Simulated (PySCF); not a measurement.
**Core-level calculation of C4H5ClOSi**

System: C4H5ClOSi.
Method: delta-SCF UKS PBE, pcX-2 on the ionised atom, pcseg-1 elsewhere, spin-free X2C (PySCF 2.14.0).

Figures and captions count atoms from 1; the log counts them from 0 in places.

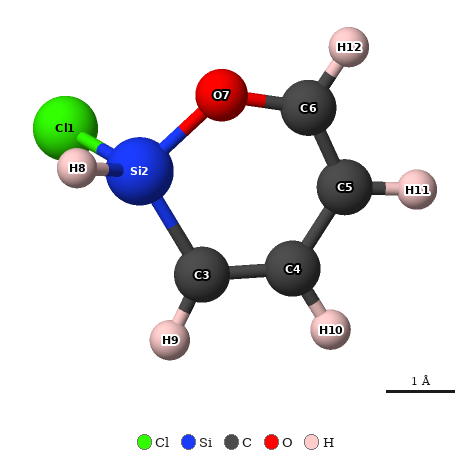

Figure 1. The structure (ball-and-stick view, seen at a tilt; atoms are numbered from 1 in the order of the input). Bond lengths as drawn: Cl–Si 2.07 Å, C–C 1.35 to 1.45 Å, C–H 1.09 to 1.10 Å, C–O 1.33 Å, C–Si 1.83 Å, H–Si 1.48 Å and O–Si 1.69 Å.

## Input file
```
{"job": {"kind": "xps", "xc": "PBE"}, "charge": 0, "multiplicity": 1}
Cl     5.078370    -0.141374    -2.323369
Si     3.779880    -0.026225    -0.713027
C      2.692185     1.442746    -0.778305
C      1.382107     1.252010    -1.088733
C      0.754848    -0.030050    -1.318325
C      1.408699    -1.204786    -1.170695
O      2.689932    -1.317764    -0.814890
H      4.617982    -0.249334     0.486954
H      3.054436     2.462679    -0.619672
H      0.726153     2.127360    -1.167750
H     -0.299608    -0.065267    -1.594811
H      0.915481    -2.171436    -1.314628
```

The first line tells a small driver script what to run in PySCF; the rest is the geometry in Å.

Hardware: 1 CPU thread, shared host.

Run as:
```bash
OMP_NUM_THREADS=1 python <driver script> task.json out
```

## Output
```
ground state, core basis on atom 0 (Cl), 173 functions
  cycle   1  E = -981.74071540  |g| = 7.04e-01
  cycle   2  E = -981.47877738  |g| = 1.32e+00
  cycle   3  E = -981.84015686  |g| = 2.35e-01
  cycle   4  E = -981.85024114  |g| = 9.52e-02
  cycle   5  E = -981.85186471  |g| = 5.48e-02
  cycle   6  E = -981.85270327  |g| = 1.18e-02
  cycle   7  E = -981.85272957  |g| = 6.95e-03
  cycle   8  E = -981.85274312  |g| = 1.67e-03
  cycle   9  E = -981.85274590  |g| = 2.36e-04
  E(ground) = -981.85291171 Eh
hole in Cl 1s of atom 0
  cycle   1  E = -876.81685500  |g| = 5.56e+00
[... 137 cycles left out ...]
  cycle   2  E = -959.62568110  |g| = 2.75e+00
  cycle   3  E = -961.54742814  |g| = 8.01e-01
  cycle   4  E = -961.59547114  |g| = 7.48e-01
  cycle   5  E = -961.91481206  |g| = 1.48e-01
  cycle   6  E = -961.91824372  |g| = 1.11e-01
  cycle   7  E = -961.92518068  |g| = 3.94e-02
  cycle   8  E = -961.92595235  |g| = 1.10e-02
  cycle   9  E = -961.92601958  |g| = 2.23e-03
  cycle  10  E = -961.92602390  |g| = 5.55e-04
  cycle  11  E = -961.92602174  |g| = 1.67e-04
  E(ion) = -961.92650592 Eh   <S^2> = 0.7568   hole on atom = 1.000   binding energy = 537.969 eV
```

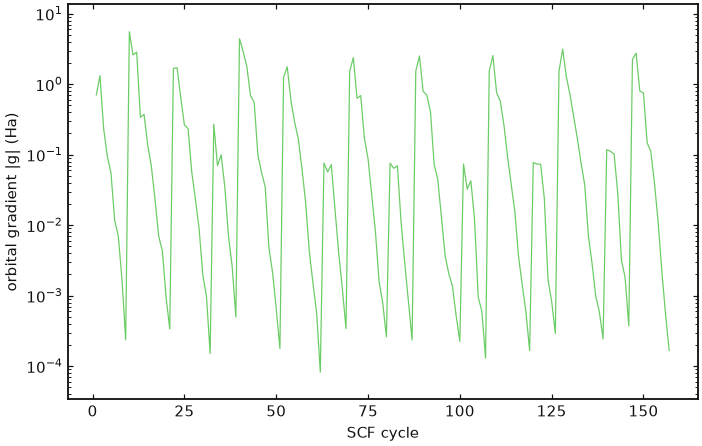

Figure 2. Convergence of the self-consistent field: orbital gradient |g| against the SCF cycle. All cycles printed in the log are drawn one after another.

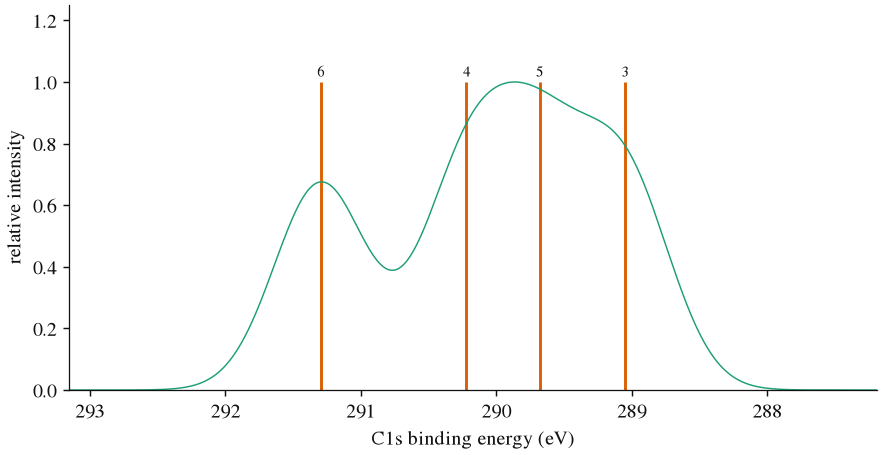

Figure 3. C1s binding energies by ΔSCF of the atoms computed, labelled by atom number, with a Gaussian envelope of 0.8 eV full width. They run from 289.05 eV (atom 3) to 291.30 eV (atom 6).

## Key numbers

```json
{"quantity": "outcome", "value": "converged"}
{"quantity": "wall time", "value": "45 s"}
{"quantity": "peak memory", "value": "0.59 GiB"}
```

Hardware: one thread of Arm Neoverse V2. The machine was shared with other jobs.
